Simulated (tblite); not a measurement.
# Geometry relaxation of C3H11BSSi (part 1 of 2)

C3H11BSSi, computed with GFN2-xTB geometry optimisation, gas phase (tblite 0.8.0).

It belongs to a series of runs on one base structure; here: SiH2 inserted into a C-C bond.

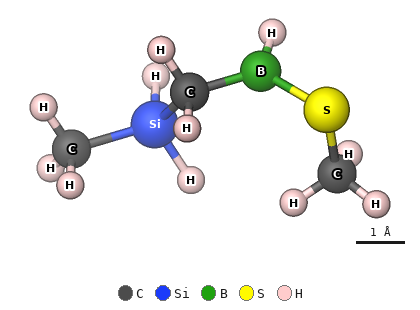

Figure 1. The structure as given in the input (ball-and-stick view, seen at a tilt). Bond lengths as drawn: B–C 1.59 Å, B–H 1.17 Å, B–S 1.89 Å, C–H 1.10 to 1.12 Å, C–S 1.83 Å, C–Si 1.86 to 1.88 Å and H–Si 1.46 to 1.47 Å.

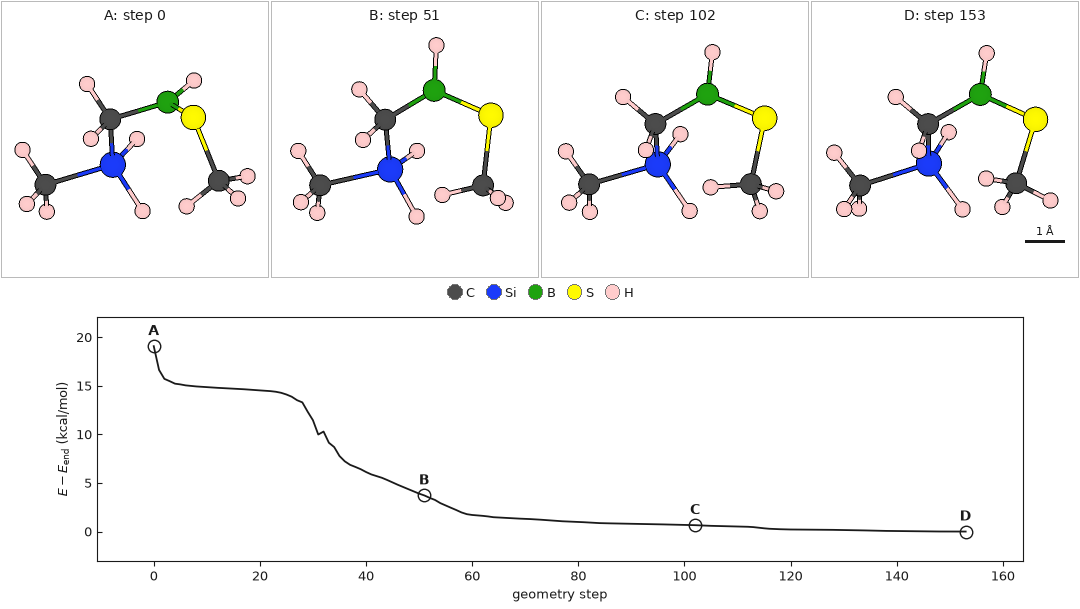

Figure 2. Frames of the relaxation (ball-and-stick view, seen at a tilt) above the curves, on which the letters mark them (steps are counted from 0).

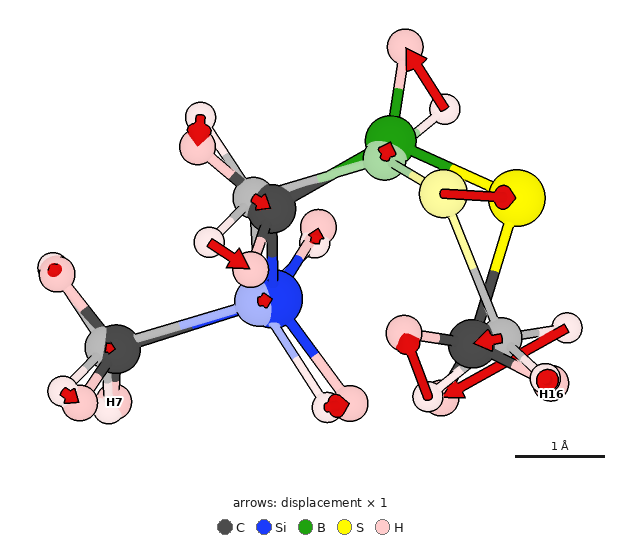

Figure 3. Start (faint) and end (solid) with the displacements as red arrows, at true length (ball-and-stick view, seen at a tilt). The two geometries are laid on each other by the best rigid fit. The energy falls by 19.1 kcal/mol in 153 geometry steps. The largest force component goes from 1.2 to 0.008 eV/Å. The atom that moves furthest after the best rigid fit is H15 (1.63 Å). Largest moves by element: H 1.63 Å, S 1.32 Å, C 0.34 Å, B 0.25 Å, Si 0.18 Å. Distances before and after: B4–S5 1.893 → 1.765 Å, Si2–C3 1.879 → 1.916 Å, C3–H13 1.124 → 1.091 Å, C1–Si2 1.864 → 1.898 Å. Among the angles that change: B4–S5–C6 93.8° → 105.6°, S5–B4–H14 120.0° → 113.8°, C3–B4–S5 119.2° → 124.8°. (Atoms are counted from 1 in the order of the input.)

The input and output of the run follow.

**The input**
```
{"job": {"kind": "relax", "xc": "GFN2-xTB", "basis": "xTB"}, "charge": 0, "multiplicity": 1}
C     -2.597200    -1.218900     0.431200
Si    -1.249100    -0.263300    -0.431600
C     -0.307400     0.749000     0.841000
B      0.847900     1.563700     0.110200
S      2.647900     1.264800     0.612700
C      2.888200    -0.083200    -0.594100
H     -3.157500    -1.818900    -0.318600
H     -2.158400    -1.880700     1.203100
H     -3.297500    -0.506700     0.920600
H     -0.327600    -1.215700    -1.063500
H     -1.833200     0.616600    -1.440100
H      0.104300     0.075900     1.612100
H     -1.019900     1.469100     1.328900
H      0.596200     2.336300    -0.732800
H      2.697600     0.286200    -1.622200
H      3.940100    -0.434400    -0.514700
H      2.218500    -0.927800    -0.352100
```

The first line tells a small driver script what to run in tblite; the rest is the geometry in Å.

Launch command:
```bash
OMP_NUM_THREADS=1 python <driver script> task.json out
```

**Log**
```
step      E/eV     max force
  0    -495.66743    1.527
  1    -495.77361    0.661
  2    -495.81331    0.347
  3    -495.82368    0.256
  4    -495.83486    0.168
  5    -495.83803    0.193
  6    -495.84242    0.143
  7    -495.84495    0.162
  8    -495.84720    0.141
  9    -495.84884    0.114
 10    -495.85049    0.105
 11    -495.85199    0.102
 12    -495.85338    0.099
 13    -495.85457    0.092
 14    -495.85566    0.095
 15    -495.85678    0.095
 16    -495.85813    0.118
 17    -495.85977    0.118
 18    -495.86160    0.103
 19    -495.86335    0.091
 20    -495.86488    0.078
 21    -495.86631    0.099
 22    -495.86814    0.109
 23    -495.87092    0.133
 24    -495.87558    0.182
 25    -495.88320    0.285
 26    -495.89307    0.402
 27    -495.90859    0.448
 28    -495.91837    0.662
 29    -495.95987    0.591
 30    -495.99807    0.669
 31    -496.06189    0.577
 32    -496.04859    1.007
 33    -496.09853    0.350
 34    -496.11784    0.299
 35    -496.15775    0.385
 36    -496.18150    0.368
 37    -496.19714    0.239
 38    -496.20659    0.254
 39    -496.21664    0.328
 40    -496.22917    0.292
 41    -496.23996    0.291
 42    -496.24732    0.262
 43    -496.25505    0.250
 44    -496.26498    0.292
 45    -496.27589    0.333
 46    -496.28629    0.325
 47    -496.29601    0.223
 48    -496.30584    0.343
 49    -496.31568    0.349
 50    -496.32567    0.310
 51    -496.33384    0.230
 52    -496.34456    0.243
 53    -496.35393    0.329
 54    -496.36802    0.325
 55    -496.37851    0.268
 56    -496.38875    0.215
 57    -496.39885    0.224
 58    -496.40970    0.207
 59    -496.41739    0.151
 60    -496.42093    0.136
 61    -496.42280    0.113
 62    -496.42487    0.138
 63    -496.42751    0.123
 64    -496.43093    0.116
 65    -496.43228    0.088
 66    -496.43366    0.078
 67    -496.43515    0.101
 68    -496.43628    0.087
 69    -496.43736    0.073
 70    -496.43828    0.081
 71    -496.43935    0.087
 72    -496.44066    0.095
 73    -496.44222    0.104
 74    -496.44393    0.108
 75    -496.44578    0.122
 76    -496.44759    0.097
 77    -496.44905    0.084
 78    -496.45008    0.090
 79    -496.45097    0.066
 80    -496.45194    0.094
 81    -496.45322    0.115
 82    -496.45472    0.112
 83    -496.45617    0.074
 84    -496.45726    0.065
 85    -496.45795    0.056
 86    -496.45840    0.050
 87    -496.45882    0.055
 88    -496.45925    0.052
 89    -496.45972    0.044
 90    -496.45996    0.038
 91    -496.46027    0.044
 92    -496.46066    0.050
 93    -496.46124    0.057
 94    -496.46194    0.059
 95    -496.46259    0.067
 96    -496.46308    0.070
 97    -496.46364    0.073
 98    -496.46428    0.087
 99    -496.46494    0.070
100    -496.46555    0.053
101    -496.46614    0.060
102    -496.46648    0.073
103    -496.46750    0.090
104    -496.46851    0.085
105    -496.46945    0.066
106    -496.46999    0.052
107    -496.47035    0.040
108    -496.47067    0.069
109    -496.47119    0.049
110    -496.47181    0.061
111    -496.47279    0.078
112    -496.47366    0.110
113    -496.47516    0.151
114    -496.47800    0.147
115    -496.48043    0.167
116    -496.48252    0.116
117    -496.48375    0.094
118    -496.48455    0.080
119    -496.48533    0.044
120    -496.48576    0.039
121    -496.48591    0.022
122    -496.48605    0.024
123    -496.48622    0.030
124    -496.48643    0.041
125    -496.48667    0.046
126    -496.48691    0.034
127    -496.48717    0.041
128    -496.48738    0.043
129    -496.48773    0.050
130    -496.48812    0.056
131    -496.48852    0.054
132    -496.48891    0.053
133    -496.48938    0.055
134    -496.48991    0.061
135    -496.49055    0.069
136    -496.49121    0.049
137    -496.49171    0.045
138    -496.49209    0.045
139    -496.49239    0.040
140    -496.49263    0.040
141    -496.49291    0.042
142    -496.49321    0.042
143    -496.49352    0.044
144    -496.49374    0.042
145    -496.49397    0.034
146    -496.49424    0.041
147    -496.49452    0.031
148    -496.49473    0.027
149    -496.49484    0.022
150    -496.49490    0.026
151    -496.49495    0.021
152    -496.49498    0.011
153    -496.49499    0.009
```

**Trajectory as extended XYZ (Å, eV, eV/Å), 13 of the 154 frames kept, from step=0 to step=153**
```
17
Properties=species:S:1:pos:R:3:forces:R:3 step=0 energy=-495.66743
C    -2.5972   -1.2189    0.4312   -0.7710  -0.3170   0.3690
Si   -1.2491   -0.2633   -0.4316    0.1630  -0.0550  -0.6120
C    -0.3074    0.7490    0.8410    0.8660   1.1840   0.4230
B     0.8479    1.5637    0.1102   -0.3070  -0.4500   0.7850
S     2.6479    1.2648    0.6127   -0.5500   0.0180  -0.3280
C     2.8882   -0.0832   -0.5941    0.3350  -0.5430  -0.4350
H    -3.1575   -1.8189   -0.3186    0.3210   0.3360   0.8010
H    -2.1584   -1.8807    1.2031   -0.5400   0.2850  -0.4690
H    -3.2975   -0.5067    0.9206    0.3450  -0.7250  -0.2640
H    -0.3276   -1.2157   -1.0635    0.0540  -0.0270  -0.1090
H    -1.8332    0.6166   -1.4401   -0.0200   0.0700  -0.1440
H     0.1043    0.0759    1.6121   -0.2840   0.3660  -0.1310
H    -1.0199    1.4691    1.3289    0.5830  -0.7110  -0.4090
H     0.5962    2.3363   -0.7328    0.1520  -0.0180   0.0650
H     2.6976    0.2862   -1.6222    0.0920  -0.2450   0.6360
H     3.9401   -0.4344   -0.5147   -0.7170   0.3700  -0.0120
H     2.2185   -0.9278   -0.3521    0.2790   0.4600  -0.1660
17
Properties=species:S:1:pos:R:3:forces:R:3 step=13 energy=-495.85457
C    -2.6129   -1.2235    0.4459    0.0340   0.0190  -0.0080
Si   -1.2337   -0.2753   -0.4483    0.0490   0.0040  -0.0520
C    -0.2674    0.7720    0.8416   -0.0320  -0.0020   0.0030
B     0.8599    1.5719    0.1614   -0.0400  -0.0060   0.0050
S     2.6362    1.2604    0.5802    0.0320   0.0230   0.0470
C     2.8836   -0.0966   -0.6141    0.0250  -0.0570  -0.0330
H    -3.1716   -1.8266   -0.2639    0.0130   0.0040   0.0540
H    -2.2099   -1.8882    1.2055   -0.0350  -0.0120  -0.0170
H    -3.3152   -0.5525    0.9344    0.0170  -0.0190  -0.0180
H    -0.3179   -1.2121   -1.1184   -0.0120  -0.0320   0.0200
H    -1.8012    0.6141   -1.4703   -0.0080  -0.0130   0.0230
H     0.0812    0.1303    1.6520   -0.0320  -0.0010  -0.0090
H    -1.0235    1.4386    1.2595    0.0080   0.0310  -0.0190
H     0.6432    2.3671   -0.6688   -0.0320   0.0840   0.0190
H     2.6972    0.2552   -1.6246    0.0010   0.0310  -0.0080
H     3.9193   -0.3962   -0.5047    0.0310  -0.0350  -0.0360
H     2.2256   -0.9267   -0.3776   -0.0200  -0.0200   0.0290
17
Properties=species:S:1:pos:R:3:forces:R:3 step=26 energy=-495.89307
C    -2.5680   -1.2575    0.4541    0.0460   0.1080   0.0140
Si   -1.1908   -0.3504   -0.5018   -0.0960  -0.1090   0.1080
C    -0.2990    0.8021    0.7329    0.0920   0.1440   0.0920
B     0.8911    1.6923    0.2820   -0.0240   0.1230  -0.2530
S     2.6714    1.2751    0.4723   -0.1500  -0.1570  -0.3380
C     2.8699   -0.1805   -0.6489   -0.0500   0.0760   0.0590
H    -3.1660   -1.8630   -0.2260    0.0490   0.0620   0.1630
H    -2.1978   -1.8993    1.2537    0.0510   0.0040  -0.2000
H    -3.2192   -0.5288    0.9300   -0.1320  -0.0390  -0.0590
H    -0.3041   -1.3589   -1.0855    0.1100   0.0080  -0.0780
H    -1.7849    0.5170   -1.5242    0.0190  -0.0680  -0.1060
H    -0.0781    0.2352    1.6329    0.2150  -0.2710  -0.0140
H    -1.0864    1.4933    1.0236   -0.2100   0.1410   0.0620
H     0.6558    2.7645   -0.1668    0.1680  -0.1560   0.2650
H     2.6515    0.1683   -1.6562    0.0250  -0.0680   0.0570
H     3.9139   -0.4714   -0.5786   -0.0460   0.0400   0.0320
H     2.2338   -1.0260   -0.4036   -0.0670   0.1630   0.1950
17
Properties=species:S:1:pos:R:3:forces:R:3 step=38 energy=-496.20659
C    -2.5235   -1.2241    0.4438    0.0520  -0.0480  -0.0390
Si   -1.1599   -0.3831   -0.5791    0.1420   0.2100  -0.0140
C    -0.3539    0.8839    0.6095    0.1420  -0.0380   0.1420
B     0.8798    1.8282    0.3735    0.0120   0.0060  -0.0770
S     2.5613    1.4349    0.0095    0.1010   0.0750  -0.1140
C     2.7674   -0.2455   -0.6863    0.0390   0.0030  -0.0380
H    -3.1307   -1.8688   -0.1800   -0.0450  -0.0810  -0.0530
H    -2.0788   -1.8436    1.2159   -0.0240  -0.0670   0.0780
H    -3.1972   -0.5281    0.9357    0.0770   0.0840  -0.0580
H    -0.1861   -1.4049   -1.0210   -0.1050   0.0890   0.0230
H    -1.7365    0.2848   -1.7540    0.0490   0.0040   0.0240
H    -0.0135    0.2785    1.4552   -0.0570  -0.1620   0.1150
H    -1.1715    1.4904    1.0104    0.0120  -0.0240  -0.0780
H     0.8302    2.9680    0.6559   -0.1450  -0.0090  -0.0160
H     2.5834   -0.1699   -1.7544   -0.1330  -0.1250   0.0490
H     3.8078   -0.5209   -0.5329   -0.0480   0.0190   0.0670
H     2.1147   -0.9678   -0.2118   -0.0700   0.0650  -0.0090
```

Cost: the GFN2-xTB geometry optimisation behind this (17 atoms in its input) took 1.8 s of wall time on one thread of Arm Neoverse N1, with a peak memory of 0.18 GiB. The host was shared, so the time is rough.
